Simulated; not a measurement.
# Molecular dynamics of AlH$_{4}$Br (part 1 of 3)

System: AlH$_{4}$Br.
Method: RKS PBE0-D4/def2-mTZVP.

It belongs to a series of runs on one base structure; here: dynamics from the highest image of the converged band. Figures and captions count atoms from 1; the log counts them from 0 in places.

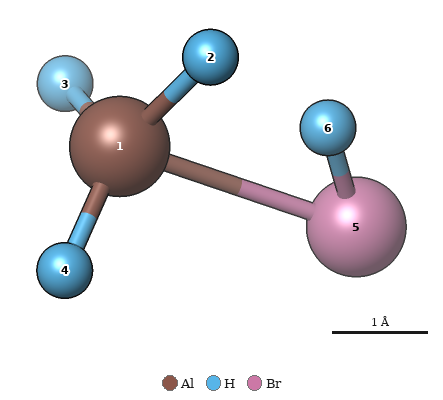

**Figure 1.** The starting structure (ball-and-stick view, seen at a tilt; atoms are numbered from 1 in the order of the input). Sticks mark near contacts. Bond lengths as drawn: Al–Br 2.76 Å, Al–H 1.58 to 1.63 Å and Br–H 1.49 Å.

Results in brief

- outcome: finished
- mean temperature over the second half: 2133 K
- trajectory: 200 steps, 100 fs
- ensemble: nve
- temperature in the input: 100.0 K
- time step: 0.5 fs
- potential energy (last step): −76697.3163 eV
- mean-field energy (last step): −76697.2664 eV
- largest force (length of the vector) (last step): 1.741 eV/Å
- hardware: 1 thread of Intel Xeon (Granite Rapids), 144 GiB of memory available, shared host
- wall time: 5.1 min
- peak memory: 0.14 GiB

Notes

So short a trajectory is not equilibrated.

Input file
```yaml
crystal:
  periodic: [false, false, false]
  atoms:
    - { symbol: Al, position_ang: [0.006813, -0.008398, 0.056279] }
    - { symbol: H, position_ang: [0.008637, 0.26758, 1.660396] }
    - { symbol: H, position_ang: [1.40419, 0.109841, -0.680673] }
    - { symbol: H, position_ang: [-1.403859, 0.031643, -0.663608] }
    - { symbol: Br, position_ang: [0.085042, -2.592961, 1.012551] }
    - { symbol: H, position_ang: [0.054878, -1.339404, 1.819754] }
basis:
  gaussian: { orbitals: def2-mTZVP }
hamiltonian:
  xc: pbe0
  dispersion: d4
md:
  timestep: 0.5
  n_steps: 200
  ensemble: nve
  temperature: 100.0
  initial_velocities: maxwell_boltzmann
  seed: 6886
```

Launch command:
```bash
dft run input.yaml --threads 1 --pin off --max-ram 2048MiB --backend cpu --events-out ev --progress --plain --runs-dir out
```

Log
```
Engine: dft, x86_64-unknown-linux-gnu
Functional definition: PBE0
  parameter a = 0.25
  parameter kappa = 0.804
  parameter beta = 0.06672455060314922
  exchange = (1 - a)*pbe_x(kappa = kappa, mu = beta*pi^2/3) + a*exact_x
  correlation = pbe_c(beta = beta)
694 factors; integrals over basis functions are off by at most 5.9e-4 eV
mean field evaluation 1: about -76695.6251 eV, gradient 1.1e1 eV
mean field evaluation 2: about -76695.9806 eV, gradient 5.5e0 eV
mean field evaluation 4: about -76696.0484 eV, gradient 2.2e-1 eV
mean field evaluation 8: about -76696.0680 eV, gradient 2.6e-2 eV
mean field -76696.06801165 eV, -2818.5285129662 hartree, gradient 2.5e-5 eV, S^2 0.000000; 0 other end points of the search recorded, 0 dependent functions left out
the calculation of the forces begins
reference -76696.06804099 eV, -2818.5285140441 hartree; 26, 26 occupied and 44, 44 virtual orbitals, 694 factors
md step     0: t =     0.00 fs  T =   100.0 K  F+E_penalty+E_count = -76696.14371277 eV  E_kin = 0.051704 eV  conserved = -76696.09200877 eV  (23 SCF iters)
these checks for a lower state are left out or cut short: starts, cluster_reference, orbital_swaps, neighbouring_geometries, increment
694 factors; integrals over basis functions are off by at most 5.9e-4 eV
mean field evaluation 16: about -76696.0474 eV, gradient 3.3e-1 eV
mean field -76696.06726644 eV, -2818.5284855801 hartree, gradient 1.1e-5 eV, S^2 0.000000; 0 other end points of the search recorded, 0 dependent functions left out
the calculation of the forces begins
reference -76696.06729578 eV, -2818.5284866583 hartree; 26, 26 occupied and 44, 44 virtual orbitals, 694 factors
md step     1: t =     0.50 fs  T =    98.6 K  F+E_penalty+E_count = -76696.14298543 eV  E_kin = 0.050982 eV  conserved = -76696.09200375 eV  (22 SCF iters)
[... from here on the SCF iterations and repeated set-up lines of each step are left out, up to the last step ...]
md step     2: t =     1.00 fs  T =    94.0 K  F+E_penalty+E_count = -76696.14058833 eV  E_kin = 0.048604 eV  conserved = -76696.09198478 eV  (22 SCF iters)
md step     3: t =     1.50 fs  T =    86.8 K  F+E_penalty+E_count = -76696.13683039 eV  E_kin = 0.044877 eV  conserved = -76696.09195382 eV  (22 SCF iters)
md step     4: t =     2.00 fs  T =    77.9 K  F+E_penalty+E_count = -76696.13220753 eV  E_kin = 0.040292 eV  conserved = -76696.09191514 eV  (22 SCF iters)
md step     5: t =     2.50 fs  T =    68.6 K  F+E_penalty+E_count = -76696.12733517 eV  E_kin = 0.035461 eV  conserved = -76696.09187461 eV  (22 SCF iters)
md step     6: t =     3.00 fs  T =    60.0 K  F+E_penalty+E_count = -76696.12285585 eV  E_kin = 0.031017 eV  conserved = -76696.09183879 eV  (21 SCF iters)
md step     7: t =     3.50 fs  T =    53.2 K  F+E_penalty+E_count = -76696.11933715 eV  E_kin = 0.027524 eV  conserved = -76696.09181348 eV  (20 SCF iters)
md step     8: t =     4.00 fs  T =    49.1 K  F+E_penalty+E_count = -76696.11718013 eV  E_kin = 0.025377 eV  conserved = -76696.09180271 eV  (21 SCF iters)
md step     9: t =     4.50 fs  T =    47.9 K  F+E_penalty+E_count = -76696.11655678 eV  E_kin = 0.024749 eV  conserved = -76696.09180773 eV  (21 SCF iters)
md step    10: t =     5.00 fs  T =    49.4 K  F+E_penalty+E_count = -76696.11739002 eV  E_kin = 0.025563 eV  conserved = -76696.09182682 eV  (21 SCF iters)
md step    11: t =     5.50 fs  T =    53.2 K  F+E_penalty+E_count = -76696.11937948 eV  E_kin = 0.027524 eV  conserved = -76696.09185582 eV  (21 SCF iters)
md step    12: t =     6.00 fs  T =    58.4 K  F+E_penalty+E_count = -76696.12206553 eV  E_kin = 0.030176 eV  conserved = -76696.09188906 eV  (21 SCF iters)
md step    13: t =     6.50 fs  T =    63.8 K  F+E_penalty+E_count = -76696.12491654 eV  E_kin = 0.032996 eV  conserved = -76696.09192077 eV  (20 SCF iters)
md step    14: t =     7.00 fs  T =    68.6 K  F+E_penalty+E_count = -76696.12742008 eV  E_kin = 0.035474 eV  conserved = -76696.09194596 eV  (20 SCF iters)
md step    15: t =     7.50 fs  T =    71.9 K  F+E_penalty+E_count = -76696.12916143 eV  E_kin = 0.037200 eV  conserved = -76696.09196124 eV  (21 SCF iters)
md step    16: t =     8.00 fs  T =    73.3 K  F+E_penalty+E_count = -76696.12987760 eV  E_kin = 0.037912 eV  conserved = -76696.09196528 eV  (20 SCF iters)
md step    17: t =     8.50 fs  T =    72.6 K  F+E_penalty+E_count = -76696.12948147 eV  E_kin = 0.037523 eV  conserved = -76696.09195841 eV  (21 SCF iters)
md step    18: t =     9.00 fs  T =    69.9 K  F+E_penalty+E_count = -76696.12805817 eV  E_kin = 0.036116 eV  conserved = -76696.09194244 eV  (20 SCF iters)
md step    19: t =     9.50 fs  T =    65.6 K  F+E_penalty+E_count = -76696.12583873 eV  E_kin = 0.033919 eV  conserved = -76696.09191993 eV  (21 SCF iters)
md step    20: t =    10.00 fs  T =    60.5 K  F+E_penalty+E_count = -76696.12315945 eV  E_kin = 0.031265 eV  conserved = -76696.09189408 eV  (21 SCF iters)
md step    21: t =    10.50 fs  T =    55.2 K  F+E_penalty+E_count = -76696.12041369 eV  E_kin = 0.028546 eV  conserved = -76696.09186795 eV  (24 SCF iters)
md step    22: t =    11.00 fs  T =    50.6 K  F+E_penalty+E_count = -76696.11800374 eV  E_kin = 0.026160 eV  conserved = -76696.09184423 eV  (21 SCF iters)
md step    23: t =    11.50 fs  T =    47.3 K  F+E_penalty+E_count = -76696.11629704 eV  E_kin = 0.024472 eV  conserved = -76696.09182482 eV  (21 SCF iters)
md step    24: t =    12.00 fs  T =    46.0 K  F+E_penalty+E_count = -76696.11559156 eV  E_kin = 0.023780 eV  conserved = -76696.09181192 eV  (21 SCF iters)
md step    25: t =    12.50 fs  T =    47.0 K  F+E_penalty+E_count = -76696.11608781 eV  E_kin = 0.024282 eV  conserved = -76696.09180621 eV  (21 SCF iters)
md step    26: t =    13.00 fs  T =    50.4 K  F+E_penalty+E_count = -76696.11787400 eV  E_kin = 0.026066 eV  conserved = -76696.09180798 eV  (21 SCF iters)
md step    27: t =    13.50 fs  T =    56.3 K  F+E_penalty+E_count = -76696.12092047 eV  E_kin = 0.029104 eV  conserved = -76696.09181694 eV  (21 SCF iters)
md step    28: t =    14.00 fs  T =    64.3 K  F+E_penalty+E_count = -76696.12508436 eV  E_kin = 0.033252 eV  conserved = -76696.09183217 eV  (21 SCF iters)
md step    29: t =    14.50 fs  T =    74.0 K  F+E_penalty+E_count = -76696.13012442 eV  E_kin = 0.038272 eV  conserved = -76696.09185225 eV  (21 SCF iters)
md step    30: t =    15.00 fs  T =    84.8 K  F+E_penalty+E_count = -76696.13572460 eV  E_kin = 0.043849 eV  conserved = -76696.09187517 eV  (21 SCF iters)
md step    31: t =    15.50 fs  T =    96.0 K  F+E_penalty+E_count = -76696.14152595 eV  E_kin = 0.049627 eV  conserved = -76696.09189864 eV  (21 SCF iters)
md step    32: t =    16.00 fs  T =   106.8 K  F+E_penalty+E_count = -76696.14716413 eV  E_kin = 0.055244 eV  conserved = -76696.09192010 eV  (21 SCF iters)
md step    33: t =    16.50 fs  T =   116.8 K  F+E_penalty+E_count = -76696.15231006 eV  E_kin = 0.060373 eV  conserved = -76696.09193699 eV  (21 SCF iters)
md step    34: t =    17.00 fs  T =   125.3 K  F+E_penalty+E_count = -76696.15670965 eV  E_kin = 0.064762 eV  conserved = -76696.09194729 eV  (21 SCF iters)
md step    35: t =    17.50 fs  T =   132.0 K  F+E_penalty+E_count = -76696.16021671 eV  E_kin = 0.068267 eV  conserved = -76696.09194965 eV  (21 SCF iters)
md step    36: t =    18.00 fs  T =   137.1 K  F+E_penalty+E_count = -76696.16281381 eV  E_kin = 0.070870 eV  conserved = -76696.09194374 eV  (21 SCF iters)
md step    37: t =    18.50 fs  T =   140.6 K  F+E_penalty+E_count = -76696.16461596 eV  E_kin = 0.072685 eV  conserved = -76696.09193058 eV  (21 SCF iters)
md step    38: t =    19.00 fs  T =   143.0 K  F+E_penalty+E_count = -76696.16585320 eV  E_kin = 0.073941 eV  conserved = -76696.09191267 eV  (21 SCF iters)
md step    39: t =    19.50 fs  T =   144.9 K  F+E_penalty+E_count = -76696.16683214 eV  E_kin = 0.074939 eV  conserved = -76696.09189358 eV  (27 SCF iters)
md step    40: t =    20.00 fs  T =   147.0 K  F+E_penalty+E_count = -76696.16788089 eV  E_kin = 0.076003 eV  conserved = -76696.09187741 eV  (27 SCF iters)
md step    41: t =    20.50 fs  T =   149.7 K  F+E_penalty+E_count = -76696.16928602 eV  E_kin = 0.077418 eV  conserved = -76696.09186800 eV  (27 SCF iters)
md step    42: t =    21.00 fs  T =   153.5 K  F+E_penalty+E_count = -76696.17123360 eV  E_kin = 0.079365 eV  conserved = -76696.09186837 eV  (27 SCF iters)
md step    43: t =    21.50 fs  T =   158.4 K  F+E_penalty+E_count = -76696.17376563 eV  E_kin = 0.081886 eV  conserved = -76696.09187980 eV  (24 SCF iters)
md step    44: t =    22.00 fs  T =   164.1 K  F+E_penalty+E_count = -76696.17676230 eV  E_kin = 0.084861 eV  conserved = -76696.09190169 eV  (27 SCF iters)
md step    45: t =    22.50 fs  T =   170.2 K  F+E_penalty+E_count = -76696.17995409 eV  E_kin = 0.088022 eV  conserved = -76696.09193171 eV  (27 SCF iters)
md step    46: t =    23.00 fs  T =   176.0 K  F+E_penalty+E_count = -76696.18296208 eV  E_kin = 0.090996 eV  conserved = -76696.09196610 eV  (26 SCF iters)
md step    47: t =    23.50 fs  T =   180.6 K  F+E_penalty+E_count = -76696.18536165 eV  E_kin = 0.093362 eV  conserved = -76696.09199977 eV  (27 SCF iters)
md step    48: t =    24.00 fs  T =   183.2 K  F+E_penalty+E_count = -76696.18676479 eV  E_kin = 0.094738 eV  conserved = -76696.09202662 eV  (27 SCF iters)
md step    49: t =    24.50 fs  T =   183.5 K  F+E_penalty+E_count = -76696.18691737 eV  E_kin = 0.094878 eV  conserved = -76696.09203936 eV  (27 SCF iters)
md step    50: t =    25.00 fs  T =   181.4 K  F+E_penalty+E_count = -76696.18580674 eV  E_kin = 0.093776 eV  conserved = -76696.09203108 eV  (28 SCF iters)
md step    51: t =    25.50 fs  T =   177.5 K  F+E_penalty+E_count = -76696.18376227 eV  E_kin = 0.091766 eV  conserved = -76696.09199635 eV  (27 SCF iters)
md step    52: t =    26.00 fs  T =   173.3 K  F+E_penalty+E_count = -76696.18152997 eV  E_kin = 0.089597 eV  conserved = -76696.09193263 eV  (27 SCF iters)
md step    53: t =    26.50 fs  T =   171.1 K  F+E_penalty+E_count = -76696.18029191 eV  E_kin = 0.088448 eV  conserved = -76696.09184410 eV  (27 SCF iters)
md step    54: t =    27.00 fs  T =   173.7 K  F+E_penalty+E_count = -76696.18157533 eV  E_kin = 0.089829 eV  conserved = -76696.09174610 eV  (27 SCF iters)
md step    55: t =    27.50 fs  T =   184.4 K  F+E_penalty+E_count = -76696.18699718 eV  E_kin = 0.095332 eV  conserved = -76696.09166482 eV  (28 SCF iters)
md step    56: t =    28.00 fs  T =   205.5 K  F+E_penalty+E_count = -76696.19785788 eV  E_kin = 0.106228 eV  conserved = -76696.09162948 eV  (27 SCF iters)
md step    57: t =    28.50 fs  T =   238.0 K  F+E_penalty+E_count = -76696.21470420 eV  E_kin = 0.123045 eV  conserved = -76696.09165909 eV  (22 SCF iters)
md step    58: t =    29.00 fs  T =   281.0 K  F+E_penalty+E_count = -76696.23705499 eV  E_kin = 0.145304 eV  conserved = -76696.09175132 eV  (22 SCF iters)
md step    59: t =    29.50 fs  T =   331.8 K  F+E_penalty+E_count = -76696.26344828 eV  E_kin = 0.171566 eV  conserved = -76696.09188181 eV  (22 SCF iters)
md step    60: t =    30.00 fs  T =   386.4 K  F+E_penalty+E_count = -76696.29181631 eV  E_kin = 0.199801 eV  conserved = -76696.09201495 eV  (22 SCF iters)
md step    61: t =    30.50 fs  T =   440.8 K  F+E_penalty+E_count = -76696.32003083 eV  E_kin = 0.227912 eV  conserved = -76696.09211877 eV  (27 SCF iters)
md step    62: t =    31.00 fs  T =   491.7 K  F+E_penalty+E_count = -76696.34640203 eV  E_kin = 0.254228 eV  conserved = -76696.09217450 eV  (24 SCF iters, 3 dispersion substeps)
md step    63: t =    31.50 fs  T =   537.3 K  F+E_penalty+E_count = -76696.36998495 eV  E_kin = 0.277807 eV  conserved = -76696.09217750 eV  (27 SCF iters, 3 dispersion substeps)
md step    64: t =    32.00 fs  T =   577.4 K  F+E_penalty+E_count = -76696.39066485 eV  E_kin = 0.298531 eV  conserved = -76696.09213350 eV  (27 SCF iters, 3 dispersion substeps)
md step    65: t =    32.50 fs  T =   613.2 K  F+E_penalty+E_count = -76696.40907799 eV  E_kin = 0.317025 eV  conserved = -76696.09205319 eV  (27 SCF iters, 3 dispersion substeps)
md step    66: t =    33.00 fs  T =   646.9 K  F+E_penalty+E_count = -76696.42644577 eV  E_kin = 0.334497 eV  conserved = -76696.09194886 eV  (27 SCF iters, 3 dispersion substeps)
md step    67: t =    33.50 fs  T =   681.8 K  F+E_penalty+E_count = -76696.44437642 eV  E_kin = 0.352543 eV  conserved = -76696.09183369 eV  (27 SCF iters, 3 dispersion substeps)
md step    68: t =    34.00 fs  T =   721.3 K  F+E_penalty+E_count = -76696.46464911 eV  E_kin = 0.372925 eV  conserved = -76696.09172368 eV  (27 SCF iters, 3 dispersion substeps)
md step    69: t =    34.50 fs  T =   768.4 K  F+E_penalty+E_count = -76696.48895973 eV  E_kin = 0.397319 eV  conserved = -76696.09164081 eV  (27 SCF iters, 3 dispersion substeps)
md step    70: t =    35.00 fs  T =   825.8 K  F+E_penalty+E_count = -76696.51858733 eV  E_kin = 0.426971 eV  conserved = -76696.09161631 eV  (27 SCF iters, 3 dispersion substeps)
md step    71: t =    35.50 fs  T =   894.0 K  F+E_penalty+E_count = -76696.55393406 eV  E_kin = 0.462243 eV  conserved = -76696.09169139 eV  (27 SCF iters, 3 dispersion substeps)
md step    72: t =    36.00 fs  T =   971.0 K  F+E_penalty+E_count = -76696.59392949 eV  E_kin = 0.502021 eV  conserved = -76696.09190851 eV  (27 SCF iters, 3 dispersion substeps)
md step    73: t =    36.50 fs  T =  1050.6 K  F+E_penalty+E_count = -76696.63546011 eV  E_kin = 0.543178 eV  conserved = -76696.09228233 eV  (26 SCF iters, 3 dispersion substeps)
md step    74: t =    37.00 fs  T =  1122.9 K  F+E_penalty+E_count = -76696.67331406 eV  E_kin = 0.580570 eV  conserved = -76696.09274436 eV  (26 SCF iters, 3 dispersion substeps)
md step    75: t =    37.50 fs  T =  1176.6 K  F+E_penalty+E_count = -76696.70145144 eV  E_kin = 0.608371 eV  conserved = -76696.09308060 eV  (26 SCF iters, 3 dispersion substeps)
md step    76: t =    38.00 fs  T =  1205.7 K  F+E_penalty+E_count = -76696.71633768 eV  E_kin = 0.623375 eV  conserved = -76696.09296230 eV  (26 SCF iters, 3 dispersion substeps)
md step    77: t =    38.50 fs  T =  1217.2 K  F+E_penalty+E_count = -76696.72155295 eV  E_kin = 0.629328 eV  conserved = -76696.09222481 eV  (27 SCF iters, 3 dispersion substeps)
md step    78: t =    39.00 fs  T =  1234.2 K  F+E_penalty+E_count = -76696.72943440 eV  E_kin = 0.638147 eV  conserved = -76696.09128696 eV  (27 SCF iters, 3 dispersion substeps)
md step    79: t =    39.50 fs  T =  1282.8 K  F+E_penalty+E_count = -76696.75430070 eV  E_kin = 0.663275 eV  conserved = -76696.09102524 eV  (27 SCF iters, 3 dispersion substeps)
md step    80: t =    40.00 fs  T =  1369.6 K  F+E_penalty+E_count = -76696.79993211 eV  E_kin = 0.708131 eV  conserved = -76696.09180083 eV  (23 SCF iters, 3 dispersion substeps)
md step    81: t =    40.50 fs  T =  1473.3 K  F+E_penalty+E_count = -76696.85469634 eV  E_kin = 0.761746 eV  conserved = -76696.09295064 eV  (27 SCF iters, 3 dispersion substeps)
md step    82: t =    41.00 fs  T =  1561.5 K  F+E_penalty+E_count = -76696.90095166 eV  E_kin = 0.807347 eV  conserved = -76696.09360447 eV  (27 SCF iters, 3 dispersion substeps)
md step    83: t =    41.50 fs  T =  1613.7 K  F+E_penalty+E_count = -76696.92786735 eV  E_kin = 0.834359 eV  conserved = -76696.09350840 eV  (26 SCF iters, 3 dispersion substeps)
md step    84: t =    42.00 fs  T =  1630.4 K  F+E_penalty+E_count = -76696.93592423 eV  E_kin = 0.842993 eV  conserved = -76696.09293094 eV  (27 SCF iters, 3 dispersion substeps)
md step    85: t =    42.50 fs  T =  1627.0 K  F+E_penalty+E_count = -76696.93346840 eV  E_kin = 0.841229 eV  conserved = -76696.09223968 eV  (27 SCF iters, 3 dispersion substeps)
md step    86: t =    43.00 fs  T =  1623.5 K  F+E_penalty+E_count = -76696.93111214 eV  E_kin = 0.839422 eV  conserved = -76696.09169001 eV  (27 SCF iters, 3 dispersion substeps)
md step    87: t =    43.50 fs  T =  1636.2 K  F+E_penalty+E_count = -76696.93738156 eV  E_kin = 0.845977 eV  conserved = -76696.09140460 eV  (27 SCF iters, 3 dispersion substeps)
md step    88: t =    44.00 fs  T =  1673.3 K  F+E_penalty+E_count = -76696.95657517 eV  E_kin = 0.865150 eV  conserved = -76696.09142508 eV  (27 SCF iters, 3 dispersion substeps)
md step    89: t =    44.50 fs  T =  1734.0 K  F+E_penalty+E_count = -76696.98832745 eV  E_kin = 0.896542 eV  conserved = -76696.09178559 eV  (26 SCF iters, 3 dispersion substeps)
```
